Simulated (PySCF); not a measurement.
C3H10O3Si2

The calculation's input:

```
{"job": {"kind": "nmr", "xc": "PBE0", "basis": "pcSseg-1"}, "charge": 0, "multiplicity": 1}
Si     3.390258    -0.136132    -0.328535
O      2.007096    -0.664209     0.332761
Si     0.411057    -0.634712     0.484627
O     -0.292240    -1.239825    -0.850167
C     -1.478883    -0.696682    -1.365764
C     -2.207283     0.192042    -0.364542
C     -1.312257     1.335068     0.098869
O     -0.123617     0.886522     0.695991
H      3.620666     1.238221     0.115788
H      3.297919    -0.197660    -1.788198
H      4.379504    -1.069641     0.202893
H      0.128905    -1.457968     1.647653
H     -1.231905    -0.117298    -2.264612
H     -2.118656    -1.537412    -1.660177
H     -3.111211     0.595295    -0.821468
H     -2.481202    -0.410018     0.503437
H     -1.050438     1.971824    -0.755921
H     -1.836473     1.948901     0.840951
```

Launched as:

```sh
OMP_NUM_THREADS=1 python probes_run.py task.json out
```

Geometry: GFN2-xTB.

Level of theory: PBE0/pcSseg-1, SCF density, gas phase, non-relativistic in PySCF.

**What will maps of the electron density and electron localisation function show?**

Si–O (1.60 Å): ρ is about 1.2 e/Å³ halfway; the ELF peaks at about 0.85 between the atoms; a short, strongly polar bond.
C–H (1.09 Å): ρ is about 2 e/Å³ halfway; the ELF climbs to about 1 towards the hydrogen, as it does in any bond to H (an ordinary covalent bond to hydrogen).
Si–H (1.45 Å): the density is about 0.86 e/Å³ at the midpoint; the ELF climbs to about 1 towards the hydrogen.

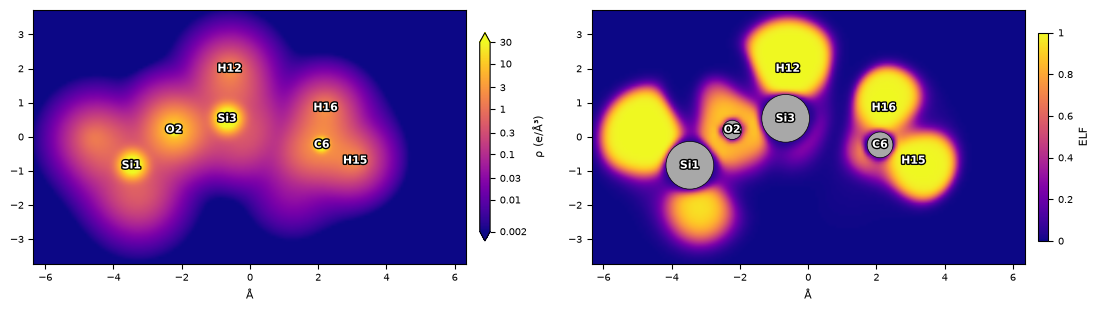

Computed electron density and electron localisation function on the plane of atoms H15, C6 and H16, in this order. Grey discs cover the atomic cores in the ELF map. 

Timing: the PBE0/pcSseg-1 NMR shielding run behind this (18 atoms in its input) took 69 s of wall time on one thread of Arm Neoverse N1, with a peak memory of 0.9 GiB. The host was shared, so the time is rough.
